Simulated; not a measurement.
# Tellurium, diamond: HSE06 after PBE

Aim: see what exact exchange does to the levels, and what it costs. Spin polarisation is left out. The cell comes from an earlier PBE relaxation. Exact exchange is dear, so the k-mesh is coarse, and PBE is run on the same mesh for comparison.

Program: the unnamed code. Level of theory: DFT, plane waves (420 eV) with PBE-made PAW files, scalar-relativistic; functionals as named at each step. These are calculated values, not measurements.

## (1) Starting point

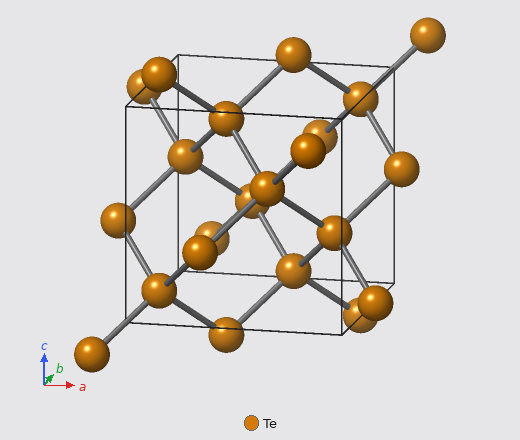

The structure, seen slightly off an axis (tellurium orange). The conventional cell is drawn; the run uses a primitive one. Any atoms on the faces are drawn again on the opposite ones, and bonded neighbours outside are added.

As a file:

```cif
data_structure
_symmetry_space_group_name_H-M 'P 1'
_symmetry_Int_Tables_number 1
_cell_length_a 5.0819
_cell_length_b 5.0819
_cell_length_c 5.0819
_cell_angle_alpha 60.000
_cell_angle_beta 60.000
_cell_angle_gamma 60.000
_cell_volume 92.80
loop_
_atom_site_label
_atom_site_type_symbol
_atom_site_fract_x
_atom_site_fract_y
_atom_site_fract_z
_atom_site_occupancy
Te1 Te 0.12500 0.12500 0.12500 1
Te2 Te 0.87500 0.87500 0.87500 1
```

## (2) PBE, coarse mesh

The run with PBE.

Contents of input.yaml:

```yaml
crystal:
  lattice:
    - [0.0, 3.5934270159, 3.5934270159]
    - [3.5934270159, 0.0, 3.5934270159]
    - [3.5934270159, 3.5934270159, 0.0]
  atoms:
    - { symbol: Te, position: [0.125, 0.125, 0.125] }
    - { symbol: Te, position: [0.875, 0.875, 0.875] }
hamiltonian:
  xc: pbe
  pseudopotentials:
    kind: paw
    paw:
      Te: "pseudopotentials/Te.paw"
basis:
  ecutwfc: 420
  fft_grid_basis: typed
kpoints:
  mp_grid: { grid: [4, 4, 4], shift: [0, 0, 0] }
magnetization:
  spin_polarized: false
scf:
  occupations: { method: fermi_dirac, width: 0.1 }
```

Launch:

```sh
> dft run input.yaml --threads 4 --pin off --max-ram 8192MiB --backend cpu --events-out ev --progress --plain --runs-dir out
```

Output:

```text
Warning: RAYON_NUM_THREADS=4 ignored (pool sized by the plan → 4); use --threads N
Engine: dft, x86_64-unknown-linux-gnu
Pseudopotentials: kind: paw
Pseudopotential: Te, paw, valence charge 16, recommended cutoff 420 eV (normal), <dir>
Functional definition: PBE
  parameter kappa = 0.804
  parameter beta = 0.06672455060314922
  exchange = pbe_x(kappa = kappa, mu = beta*pi^2/3)
  correlation = pbe_c(beta = beta)
Crystal: 2 atoms, lattice volume = 92.802 Å³
Basis set: ecut = 420 eV, 1837 PW (Γ)
Bands: 20, of which v1, the nominal top of the filled ones, is band 16 counted from 1 (15 counted from 0)
Symmetry: 48 space group operations
Space group: Fd-3m (ITA 227), of the structure as read, at distance tolerance 4.5e-5 Å
k-points: 8 of 64
Non-local potential: Te, projectors of the file, l = 0: 2, l = 1: 2, l = 2: 2, l = 3: 2
PAW form: soft (Blöchl's): semilocal exchange-correlation on the pseudo side does not see the compensation charge
PAW one-centre angular grid: Te, 590 points (default); XC on 64 Gauss nodes
Initial density: superposition of atomic densities (neutral atoms: chi_scale 0, normalization atom), corrected by the library's trained network
Initial wavefunctions: pseudopotential atomic-orbital guess
Functional: x = pbe(κ = 0.804, μ = 0.2195149727645171), c = pbe(β = 0.06672455060314922)
SCF iter   1: F=—  HF=-13959.061937 eV  |F-HF|=—  |Δ(HF+E_count)|=         —  Δρ=1.39e-3  dr2=1.51e-3  ethr=1.77e-3  ⟨swp⟩=6.5  Hψ=811  notcnv=0
preconditioner: auto → LDOS  [metal: Δε(μ)=0.163 eV  Ē_g=8.523 eV  σ=0.100 eV  W_gap=0.34  n_scr=14 (ndim 8)  ℏωp=13.4 eV  f_vac=0.201  D(μ)=2.42/eV (n_scr^D=14)  β→1.0]
SCF iter   2: F=—  HF=-13959.062120 eV  |F-HF|=—  |Δ(HF+E_count)|=   1.83e-4  Δρ=6.27e-4  dr2=2.16e-4  ethr=4.72e-6  ⟨swp⟩=2.1  Hψ=382  notcnv=0
SCF iter   3: F=—  HF=-13959.061973 eV  |F-HF|=—  |Δ(HF+E_count)|=   1.46e-4  Δρ=1.16e-4  dr2=1.39e-5  ethr=6.76e-7  ⟨swp⟩=2.0  Hψ=291  notcnv=0
SCF iter   4: F=—  HF=-13959.061988 eV  |F-HF|=—  |Δ(HF+E_count)|=   1.46e-5  Δρ=2.96e-5  dr2=1.36e-6  ethr=4.36e-8  ⟨swp⟩=2.4  Hψ=259  notcnv=0
iter 5 did not close the SCF: its close was put off for the readings that it lacked (scf_convergence_deferred on its scf_iter line)
SCF iter   5: F=-13959.061989 eV  HF=-13959.061989 eV  |F-HF|=3.80e-8  |Δ(HF+E_count)|=   9.24e-7  Δρ=6.72e-6  dr2=7.50e-8  ethr=4.27e-9  ⟨swp⟩=2.0  Hψ=211  notcnv=0
SCF iter   6: F=-13959.061989 eV  HF=-13959.061989 eV  |F-HF|=3.82e-11  |Δ(HF+E_count)|=   1.08e-8  Δρ=1.12e-6  dr2=8.09e-10  ethr=2.34e-10  ⟨swp⟩=1.0  Hψ=485  notcnv=0
SCF 1 converged in 6 iterations: F = -13959.061989 eV  dr2 = 8.09e-10
SCF converged after 6 iterations
Free energy (F): -13959.061989 eV
Harris-Foulkes:  -13959.061989 eV  (|F-HF|=3.82e-11)
Internal energy: -13958.984953 eV  (E = F + TS)
E sigma→0 (E₀):  -13959.023471 eV
Entropy (-TS):   -0.077036 eV (-38.518 meV/atom)
Fermi energy:    5.329045 eV
--- Per-component energies (eV) ---
  E_band       = -641.669282
  E_kinetic    = 358.650205
  E_local      = -3310.934168  (includes V_loc(G=0)·N_el)
  E_nonlocal   = -621.178285
  E_hartree    = 1947.647576
  E_xc         = -246.858556
  E_vxc        = -205.689989  (∫ρ·V_xc dr)
  E_paw        = -9323.293808  (= ΣΔE_a)
  E_vpaw       = -757.812189  (= ΣTr[D̂ρ^β])
  E_aug_tail   = -0.000423  (compensation charges beyond the density's cutoff)
  E_ewald      = -2763.017494
  E_smearing   = -0.077036  (= −TS)
  E_closure    = 0.000000  (closes the sum)
  Σ components = -13959.061989   (vs F -13959.061989, Δ=0.00e0)
```

It took 0.46 s on 4 threads of Intel Xeon Platinum 8259CL at 2.50GHz (Skylake/Cascade Lake), shared host; peak memory 0.43 GiB.

## (3) HSE06 on the coarse mesh

The run with HSE06.

input.yaml: that of step 2 with these lines changed.

```diff
@@ -9,3 +9,3 @@
 hamiltonian:
-  xc: pbe
+  xc: hse06
   pseudopotentials:
```

Launch:

```sh
> dft run input.yaml --threads 4 --pin off --max-ram 8192MiB --backend cpu --events-out ev --progress --plain --runs-dir out
```

Output:

```text
Warning: RAYON_NUM_THREADS=4 ignored (pool sized by the plan → 4); use --threads N
[... 3 set-up lines as earlier in the session ...]
Functional definition: HSE06
  parameter a = 0.25
  parameter omega = 0.11/bohr
  exchange = pbe_x - a*pbe_x_sr(omega) + a*exact_x_sr(omega)
  correlation = pbe_c
Crystal: 2 atoms, lattice volume = 92.802 Å³
Basis set: ecut = 420 eV, 1837 PW (Γ)
Bands: 20, of which v1, the nominal top of the filled ones, is band 16 counted from 1 (15 counted from 0)
[... 2 set-up lines as earlier in the session ...]
k-points: 8 of 64
[... 2 set-up lines as earlier in the session ...]
PAW frozen core: Te, regenerated for the run's functional, and the local potential with it (the file was generated under x = pbe(κ = 0.804, μ = 0.2195149727645171), c = pbe(β = 0.06672455060314922))
[... 3 set-up lines as earlier in the session ...]
Functional: x = pbe(κ = 0.804, μ = 0.2195149727645171), c = pbe(β = 0.06672455060314922), warm-up for x = pbe(κ = 0.804, μ = 0.2195149727645171) + 0.25 (exact − pbe) at short range (hse, ω = 0.20786987370883472 Å⁻¹), c = pbe(β = 0.06672455060314922); HSE06 as pw.x's `hse` composes it (authors' and Libxc's form: `xc: wpbeh`)
SCF iter   1: F=—  HF=-13959.061003 eV  |F-HF|=—  |Δ(HF+E_count)|=         —  Δρ=1.21e-3  dr2=1.04e-3  ethr=1.77e-3  ⟨swp⟩=10.1  Hψ=671  notcnv=0
preconditioner: auto → none  [metal: Δε(μ)=0.164 eV  Ē_g=8.523 eV  σ=0.100 eV  W_gap=0.34  n_scr=14 (ndim 8)  ℏωp=13.4 eV  f_vac=0.201  D(μ)=2.42/eV (n_scr^D=14)  sad-step TF]
SCF iter   2: F=—  HF=-13959.062332 eV  |F-HF|=—  |Δ(HF+E_count)|=   1.33e-3  Δρ=7.74e-4  dr2=4.30e-4  ethr=3.27e-6  ⟨swp⟩=4.1  Hψ=471  notcnv=0  defer=1
iter 3 solved again at ethr=3.10e-8 eV; its pass at ethr=1.34e-6 eV (dr2=9.93e-6 eV) is discarded
SCF iter   3: F=—  HF=-13959.062893 eV  |F-HF|=—  |Δ(HF+E_count)|=   5.60e-4  Δρ=7.89e-5  dr2=9.73e-6  ethr=3.10e-8  ⟨swp⟩=3.1  Hψ=674  notcnv=0
SCF iter   4: F=—  HF=-13959.062891 eV  |F-HF|=—  |Δ(HF+E_count)|=   1.91e-6  Δρ=2.31e-5  dr2=3.68e-7  ethr=3.04e-8  ⟨swp⟩=3.0  Hψ=354  notcnv=0
SCF iter   5: F=—  HF=-13959.062892 eV  |F-HF|=—  |Δ(HF+E_count)|=   1.19e-6  Δρ=7.08e-6  dr2=5.81e-8  ethr=1.15e-9  ⟨swp⟩=4.1  Hψ=497  notcnv=0
SCF iter   6: F=—  HF=-13959.062892 eV  |F-HF|=—  |Δ(HF+E_count)|=   1.80e-8  Δρ=2.16e-6  dr2=4.53e-9  ethr=1.81e-10  ⟨swp⟩=3.0  Hψ=326  notcnv=0
SCF iter   7: F=-13959.062892 eV  HF=-13959.062892 eV  |F-HF|=2.91e-11  |Δ(HF+E_count)|=   3.15e-9  Δρ=2.17e-7  dr2=2.98e-11  ethr=1.42e-11  ⟨swp⟩=3.8  Hψ=362  notcnv=0
SCF 1 converged in 7 iterations: F = -13959.062892 eV  dr2 = 2.98e-11
Initial density: handed on by an earlier stage of this run
Initial wavefunctions: those handed on with the density
Functional: x = pbe(κ = 0.804, μ = 0.2195149727645171) + 0.25 (exact − pbe) at short range (hse, ω = 0.20786987370883472 Å⁻¹), c = pbe(β = 0.06672455060314922); HSE06 as pw.x's `hse` composes it (authors' and Libxc's form: `xc: wpbeh`)
Exchange kernel: α = 0.2500, screened, ω = 0.2079 Å⁻¹, Wigner–Seitz truncation, v(0) = 1044.5000 eV·Å³, q-mesh 4×4×4, nearest image of the exchange supercell L = 20.33 Å, pair-density grid 20×20×20, without the augmentation charges, whose exchange is taken in its separable form by FFT convolution over the k-point mesh (sized by the pseudopotential files, 30×30×30 at the most), smooth part of the exact exchange by density-matrix convolution
Frozen-core exchange: fock
iter 1 solved again at ethr=8.67e-6 eV; its pass at ethr=1.00e-1 eV (dr2=2.77e-3 eV) is discarded
SCF iter   1: F=—  HF=-13967.408704 eV  |F-HF|=—  |Δ(HF+E_count)|=         —  Δρ=2.59e-3  dr2=4.47e-3  ethr=8.67e-6  ⟨swp⟩=4.6  Hψ=966  notcnv=0
preconditioner: auto → none  [metal: Δε(μ)=0.195 eV  Ē_g=9.482 eV  σ=0.100 eV  W_gap=0.38  n_scr=14 (ndim 8)  ℏωp=13.4 eV  f_vac=0.207  D(μ)=2.09/eV (n_scr^D=14)]
SCF iter   2: F=—  HF=-13967.407093 eV  |F-HF|=—  |Δ(HF+E_count)|=   1.61e-3  Δρ=1.10e-3  dr2=8.28e-4  ethr=8.67e-6  ⟨swp⟩=3.0  Hψ=318  notcnv=0
SCF iter   3: F=—  HF=-13967.409089 eV  |F-HF|=—  |Δ(HF+E_count)|=   2.00e-3  Δρ=3.69e-4  dr2=9.09e-5  ethr=1.89e-6  ⟨swp⟩=3.5  Hψ=363  notcnv=0
SCF iter   4: F=-13967.409067 eV  HF=-13967.409067 eV  |F-HF|=3.47e-7  |Δ(HF+E_count)|=   2.20e-5  Δρ=2.39e-5  dr2=1.76e-6  ethr=2.53e-7  ⟨swp⟩=3.0  Hψ=403  notcnv=0
SCF 2 stopped early in 4 iterations: F = -13967.409067 eV  dr2 = 1.76e-6
hybrid outer 1: dexx = +2.442e-3 eV, tail = 8.17e-5 eV
Exchange kernel: α = 0.2500, screened, ω = 0.2079 Å⁻¹, Wigner–Seitz truncation, v(0) = 1044.5000 eV·Å³, q-mesh 4×4×4, nearest image of the exchange supercell L = 20.33 Å, pair-density grid 20×20×20, without the augmentation charges, whose exchange is taken in its separable form by FFT convolution over the k-point mesh (sized by the pseudopotential files, 30×30×30 at the most), smooth part of the exact exchange by density-matrix convolution
Frozen-core exchange: fock
SCF iter   1: F=—  HF=-13967.409051 eV  |F-HF|=—  |Δ(HF+E_count)|=         —  Δρ=2.56e-5  dr2=8.17e-7  ethr=1.28e-6  ⟨swp⟩=4.1  Hψ=355  notcnv=0
preconditioner: auto → none  [metal: Δε(μ)=0.194 eV  Ē_g=9.496 eV  σ=0.100 eV  W_gap=0.38  n_scr=14 (ndim 8)  ℏωp=13.4 eV  f_vac=0.204  D(μ)=2.08/eV (n_scr^D=14)]
iter 2 solved again at ethr=6.49e-11 eV; its pass at ethr=2.45e-9 eV (dr2=2.08e-8 eV) is discarded
SCF iter   2: F=—  HF=-13967.409051 eV  |F-HF|=—  |Δ(HF+E_count)|=   3.33e-8  Δρ=1.04e-5  dr2=4.66e-8  ethr=6.49e-11  ⟨swp⟩=4.0  Hψ=829  notcnv=0
SCF iter   3: F=-13967.409051 eV  HF=-13967.409051 eV  |F-HF|=6.22e-9  |Δ(HF+E_count)|=   3.32e-8  Δρ=3.58e-6  dr2=3.15e-8  ethr=6.46e-11  ⟨swp⟩=3.0  Hψ=432  notcnv=0
SCF 3 converged in 3 iterations: F = -13967.409051 eV  dr2 = 3.15e-8
hybrid outer 2: dexx = +2.663e-7 eV, tail = 8.23e-8 eV, Δε = 2.80e-3 eV (about 2.68e-4 eV left of the loop's levels)
hybrid SCF converged: 2 outer / 7 inner (+7 warm-up), last move |dexx| = 2.66e-7 eV, tail = 8.23e-8 eV
Stability not checked: this state was not tested for a lower state beside it, because the functional holds exact exchange (a hybrid, or Hartree-Fock), whose exchange loop this test does not read (fock_operator; see scf.lower_state_search)
Free energy (F): -13967.409051 eV
Frozen-core exchange: fock
Harris-Foulkes:  -13967.409051 eV  (|F-HF|=6.22e-9)
Internal energy: -13967.342013 eV  (E = F + TS)
E sigma→0 (E₀):  -13967.375532 eV
Entropy (-TS):   -0.067038 eV (-33.519 meV/atom)
Fermi energy:    5.212764 eV
--- Per-component energies (eV) ---
  E_band       = -709.622125
  E_kinetic    = 357.347230
  E_local      = -3304.178510  (includes V_loc(G=0)·N_el)
  E_nonlocal   = -624.222788
  E_hartree    = 1945.535337
  E_xc         = -198.898985
  E_vxc        = -165.557990  (∫ρ·V_xc dr)
  E_exx        = -89.305987  (= α·E_x^exact, valence–valence)
  E_paw        = -9290.238966  (= ΣΔE_a)
  E_vpaw       = -685.474035  (= ΣTr[D̂ρ^β])
  E_aug_tail   = -0.000431  (compensation charges beyond the density's cutoff)
  E_ewald      = -2763.017494
  E_core_change = -0.361419  (= ΣΔE_core)
  E_smearing   = -0.067038  (= −TS)
  E_closure    = -0.000000  (closes the sum)
  Σ components = -13967.409051   (vs F -13967.409051, Δ=0.00e0)
--- Band table (eV; the first three rows and the last of 8) ---
  k-point 0: bands = ["-34.9187", "-34.9187", "-34.9187", "-34.9059", "-34.9059", "-34.8736", "-34.8736", "-34.8685", "-34.8685", "-34.8685", "-9.2063", "-4.4080", "1.7673", "1.7673", "1.7673", "4.3976", "4.3976", "4.3976", "9.2148"]
  k-point 1: bands = ["-34.9212", "-34.9212", "-34.9160", "-34.9020", "-34.9020", "-34.8779", "-34.8779", "-34.8713", "-34.8652", "-34.8652", "-8.8523", "-5.2499", "1.3765", "1.3765", "1.5483", "5.0209", "5.0209", "5.3650", "10.4210"]
  k-point 2: bands = ["-34.9229", "-34.9229", "-34.9129", "-34.8991", "-34.8991", "-34.8805", "-34.8805", "-34.8746", "-34.8636", "-34.8636", "-8.3119", "-6.1991", "1.0916", "1.0916", "1.2781", "5.4874", "5.4874", "6.9075", "11.1077"]
  k-point 7: bands = ["-34.9263", "-34.9263", "-34.8975", "-34.8975", "-34.8899", "-34.8899", "-34.8858", "-34.8858", "-34.8601", "-34.8601", "-7.3393", "-7.3393", "0.2001", "0.2001", "4.0326", "4.0326", "6.6638", "6.6638", "10.5338"]
  guard bands above this table: 1 of the run's 20 bands, where the rule asks 2: the bands that hold charge and the lowest empty level above them stay in the table. The solve was not asked for them (output.publish_guard_bands: true or output.eigenvalues: true publishes all)
```

It took 7.4 s on 4 threads of Intel Xeon Platinum 8259CL at 2.50GHz (Skylake/Cascade Lake), shared host; peak memory 1.2 GiB.

## (4) The functionals compared

| functional | gap on the mesh | Fermi energy (eV) | SCF cycles | exchange loops | CPU time |
| --- | --- | --- | --- | --- | --- |
| PBE | none (levels filled in part) | 5.329 | 6 | - | 1.1 s |
| HSE06 | none (levels filled in part) | 5.213 | 14 | 2 | 21 s |

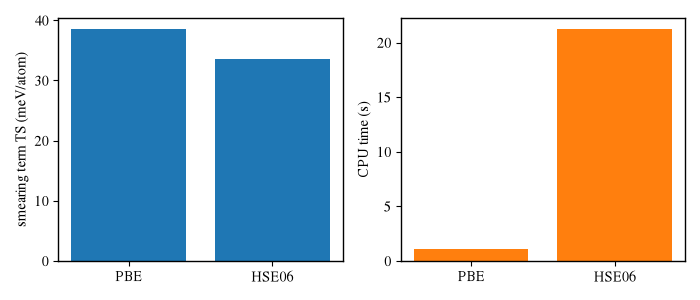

Smearing term and CPU time by functional.

## (5) Summary of results

| quantity | value |
| --- | --- |
| PBE: gap | none (levels filled in part) |
| HSE06: gap | none (levels filled in part) |
| HSE06: SCF cycles, exchange loops | 14, 2 |
| HSE06: CPU time over that of PBE | 19 |
| HSE06: relative to trigonal tellurium | +596 meV/atom |

Neither PBE nor HSE06 shows a clean gap on this mesh. HSE06 cost 19 times the CPU time of PBE. The exchange operator of HSE06 was renewed in 2 outer loops. The dense-mesh value adds -25.8 meV/atom, the change that PBE shows between the coarse mesh and its own dense run (not shown). Under HSE06 it lies 596 meV/atom above trigonal tellurium (computed apart in the same way); on such meshes a few tens of meV are uncertain for metals. Absolute energies differ from functional to functional, by eV per atom at times, and say nothing by themselves.
